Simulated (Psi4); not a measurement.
**Run report: CH₆Ge, single-point calculation**

System: CH₆Ge.
Method: HF/cc-pVTZ, RHF (Psi4 1.11).

The geometry comes from this level: PBE0-D4/def2-TZVP.

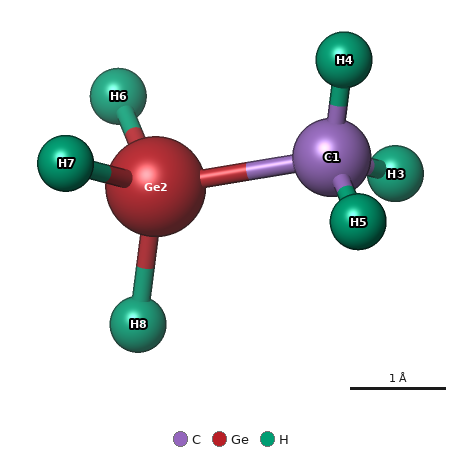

Fig. 1: The structure (ball-and-stick view, seen at a tilt; atoms are numbered from 1 in the order of the input). Sticks mark near contacts. Bond lengths as drawn: C–Ge 1.95 Å, C–H 1.09 Å and Ge–H 1.54 Å.

## Input (ch6ge.py)
```python
import psi4

psi4.set_memory(1600000000)
psi4.set_num_threads(1)
psi4.core.set_output_file('psi4.out', False)

mol = psi4.geometry("""
0 1
C     -0.310900     0.190300    -0.971400
Ge     0.296900    -0.181900     0.846700
H     -1.380100     0.404200    -0.976500
H      0.218800     1.052200    -1.378400
H     -0.124600    -0.669400    -1.616000
H      0.030700     1.028200     1.760100
H      1.807100    -0.479600     0.857700
H     -0.445700    -1.401200     1.422100
symmetry c1
""")

psi4.set_options({
    'basis': 'cc-pVTZ',
    'reference': 'rhf',
    'scf_type': 'df',
    'scf_initial_accelerator': 'ediis',
})

e, wfn = psi4.energy("scf", return_wfn=True)
print(f'scf energy: {e:.10f} Eh')
```

Run on 1 thread of Intel Xeon (Sapphire Rapids), 16 GiB of memory available, shared host.

Run as:
```bash
python ch6ge.py
```

## Log
```
=> Loading Basis Set <=

    Name: CC-PVTZ
    Role: ORBITAL
    Keyword: BASIS

         ---------------------------------------------------------
                                   SCF
                              RHF Reference
                        1 Threads,   1525 MiB Core
         ---------------------------------------------------------

  ==> Geometry <==

    Molecular point group: c1
    Full point group: C1

    Geometry (in Angstrom), charge = 0, multiplicity = 1:

       Center              X                  Y                   Z               Mass
    ------------   -----------------  -----------------  -----------------  -----------------
         C           -0.510136725844     0.312394205967    -1.525959522651    12.000000000000
         GE           0.097663274156    -0.059805794033     0.292140477349    73.921177761000
         H           -1.579336725844     0.526294205967    -1.531059522651     1.007825032230
         H            0.019563274156     1.174294205967    -1.932959522651     1.007825032230
         H           -0.323836725844    -0.547305794033    -2.170559522651     1.007825032230
         H           -0.168536725844     1.150294205967     1.205540477349     1.007825032230
         H            1.607863274156    -0.357505794033     0.303140477349     1.007825032230
         H           -0.644936725844    -1.279105794033     0.867540477349     1.007825032230

  Running in c1 symmetry.

  Rotational constants: A =      1.78301  B =      0.28701  C =      0.28701 [cm^-1]
  Rotational constants: A =  53453.15475  B =   8604.42618  C =   8604.37848 [MHz]
  Nuclear repulsion =  119.994906959666309

  Charge       = 0
  Multiplicity = 1
  Electrons    = 44
  Nalpha       = 22
  Nbeta        = 22

  ==> Algorithm <==

  SCF Algorithm Type is DF.
  DIIS enabled.
  MOM disabled.
  Fractional occupation disabled.
  Guess Type is SAD.
  Energy threshold   = 1.00e-06
  Density threshold  = 1.00e-06
  Integral threshold = 1.00e-12

  ==> Primary Basis <==

  Basis Set: CC-PVTZ
    Blend: CC-PVTZ
    Number of shells: 61
    Number of basis functions: 157
    Number of Cartesian functions: 174
    Spherical Harmonics?: true
    Max angular momentum: 3

   => Loading Basis Set <=

    Name: (CC-PVTZ AUX)
    Role: JKFIT
    Keyword: DF_BASIS_SCF

  ==> Integral Setup <==

  DFHelper Memory: AOs need 0.092 GiB; user supplied 1.118 GiB.
  SCF_SUBTYPE=INCORE selected. In-core MEM_DF algorithm will be used.
  Using in-core AOs.

  ==> MemDFJK: Density-Fitted J/K Matrices <==

    J tasked:                   Yes
    K tasked:                   Yes
    wK tasked:                   No
    Memory [MiB]:              1144
    Algorithm:                 Core
    Schwarz Cutoff:           1E-12
    Mask sparsity (%):       0.4219
    Fitting Condition:        1E-10

   => Auxiliary Basis Set <=

  Basis Set: (CC-PVTZ AUX)
    Blend: CC-PVTZ-JKFIT
    Number of shells: 136
    Number of basis functions: 466
    Number of Cartesian functions: 575
    Spherical Harmonics?: true
    Max angular momentum: 4

  Minimum eigenvalue in the overlap matrix is 1.6999836540E-03.
  Reciprocal condition number of the overlap matrix is 2.4796065018E-04.
    Using symmetric orthogonalization.

  ==> Pre-Iterations <==

  SCF Guess: Superposition of Atomic Densities via on-the-fly atomic UHF (no occupation information).

   -------------------------
    Irrep   Nso     Nmo
   -------------------------
     A        157     157
   -------------------------
    Total     157     157
   -------------------------

  ==> Iterations <==

                           Total Energy        Delta E     RMS |[F,P]|

   @DF-RHF iter SAD: -2112.56910548468204   -2.11257e+03   0.00000e+00
   @DF-RHF iter   1: -2115.64171853700918   -3.07261e+00   1.30708e-02 DIIS/EDIIS
   @DF-RHF iter   2: -2116.31960185821117   -6.77883e-01   1.01218e-02 DIIS/EDIIS
   @DF-RHF iter   3: -2116.77065649264523   -4.51055e-01   5.63335e-04 DIIS/EDIIS
   @DF-RHF iter   4: -2116.77504750323624   -4.39101e-03   1.44018e-04 DIIS/EDIIS
   @DF-RHF iter   5: -2116.77544929737996   -4.01794e-04   3.58642e-05 DIIS
   @DF-RHF iter   6: -2116.77548277644428   -3.34791e-05   1.13167e-05 DIIS
   @DF-RHF iter   7: -2116.77548654503107   -3.76859e-06   2.48622e-06 DIIS
   @DF-RHF iter   8: -2116.77548675407525   -2.09044e-07   5.33800e-07 DIIS
  Energy and wave function converged.

  ==> Post-Iterations <==

    Orbital Energies [Eh]
    ---------------------

    Doubly Occupied:

       1A   -405.214039     2A    -52.121924     3A    -46.209133
       4A    -46.209133     5A    -46.208864     6A    -11.216709
       7A     -7.167381     8A     -5.142925     9A     -5.142925
      10A     -5.142128    11A     -1.618602    12A     -1.618602
      13A     -1.617628    14A     -1.614592    15A     -1.614591
      16A     -0.944970    17A     -0.704847    18A     -0.563977
      19A     -0.563941    20A     -0.456466    21A     -0.456453
      22A     -0.437556

    Virtual:

      23A      0.121691    24A      0.161678    25A      0.161680
      26A      0.184289    27A      0.196539    28A      0.219276
      29A      0.219282    30A      0.290993    31A      0.290994
      32A      0.342559    33A      0.342566    34A      0.352328
      35A      0.371995    36A      0.427733    37A      0.427741
      38A      0.450718    39A      0.477611    40A      0.477622
      41A      0.546194    42A      0.630511    43A      0.630547
      44A      0.643431    45A      0.727271    46A      0.727281
      47A      0.743338    48A      0.815172    49A      0.815182
      50A      0.830639    51A      0.837058    52A      1.007559
      53A      1.007572    54A      1.041130    55A      1.064647
      56A      1.139220    57A      1.139231    58A      1.176724
      59A      1.176738    60A      1.194157    61A      1.268613
      62A      1.268632    63A      1.326245    64A      1.326252
      65A      1.346294    66A      1.407255    67A      1.420268
      68A      1.420284    69A      1.505005    70A      1.513398
      71A      1.513434    72A      1.552193    73A      1.552202
      74A      1.558410    75A      1.591681    76A      1.649292
      77A      1.649303    78A      1.762959    79A      1.762999
      80A      1.772032    81A      1.836550    82A      1.858813
      83A      1.858831    84A      2.082494    85A      2.082522
      86A      2.128339    87A      2.565082    88A      2.565154
      89A      2.568617    90A      2.742678    91A      3.010079
      92A      3.020914    93A      3.020939    94A      3.071649
      95A      3.071692    96A      3.125283    97A      3.218267
      98A      3.218303    99A      3.310218   100A      3.310297
     101A      3.327087   102A      3.448635   103A      3.448650
     104A      3.449818   105A      3.515607   106A      3.515615
     107A      3.604087   108A      3.615399   109A      3.651991
     110A      3.652008   111A      3.677076   112A      3.728427
     113A      3.728468   114A      3.749698   115A      3.833913
     116A      3.833959   117A      3.872623   118A      3.885135
     119A      3.885159   120A      3.967448   121A      4.026075
     122A      4.026133   123A      4.104325   124A      4.104359
     125A      4.131651   126A      4.158578   127A      4.158842
     128A      4.158851   129A      4.182427   130A      4.275512
     131A      4.313247   132A      4.313287   133A      4.384157
     134A      4.384205   135A      4.399999   136A      4.418705
     137A      4.476964   138A      4.476973   139A      4.539727
     140A      4.539740   141A      4.576304   142A      4.840277
     143A      5.007403   144A      5.007461   145A      5.073304
     146A      5.073421   147A      5.238097   148A      5.301874
     149A      5.428745   150A      5.428972   151A      5.452124
     152A      5.590490   153A      5.621767   154A      5.621905
     155A      6.223296   156A      6.223366   157A     13.105675

    Final Occupation by Irrep:
              A
    DOCC [    22 ]
    NA   [    22 ]
    NB   [    22 ]

  @DF-RHF Final Energy: -2116.77548675407525

   => Energetics <=

    Nuclear Repulsion Energy =            119.9949069596663094
    One-Electron Energy =               -3189.5664469326452490
    Two-Electron Energy =                 952.7960532189034666
    Total Energy =                      -2116.7754867540752457

Computation Completed

Properties will be evaluated at   0.000000,   0.000000,   0.000000 [a0]

Properties computed using the SCF density matrix

 Multipole Moments:

 ------------------------------------------------------------------------------------
     Multipole            Electronic (a.u.)      Nuclear  (a.u.)        Total (a.u.)
 ------------------------------------------------------------------------------------

 L = 1.  Multiply by 2.5417464519 to convert [e a0] to [Debye]
 Dipole X            :          1.8494463           -1.9366215           -0.0871751
 Dipole Y            :         -1.1326148            1.1858883            0.0532735
 Dipole Z            :          5.5325350           -5.7931803           -0.2606453
 Magnitude           :                                                    0.2799528

 ------------------------------------------------------------------------------------

	total time  =          5 seconds =       0.08 minutes
```

## Standard output
```
scf energy: -2116.7754867541 Eh
```

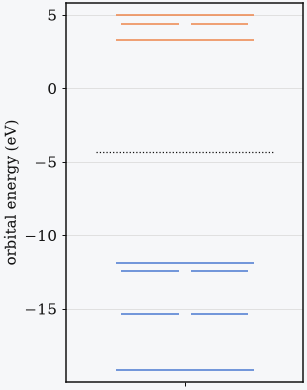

Fig. 2: Orbital energies near the frontier; the dotted line parts filled from empty levels, and levels within 0.02 eV of each other stand side by side. Highest filled −11.91 eV, lowest empty 3.31 eV, 15.22 eV apart.

## Summary

| quantity | value |
| --- | --- |
| outcome | converged |
| total energy | −2116.775487 hartree |
| basis functions | 157 |
| HOMO | −11.91 eV |
| LUMO | 3.31 eV |
| dipole moment | 0.71 D |
| wall time | 6.6 s |
| peak memory | 0.68 GiB |
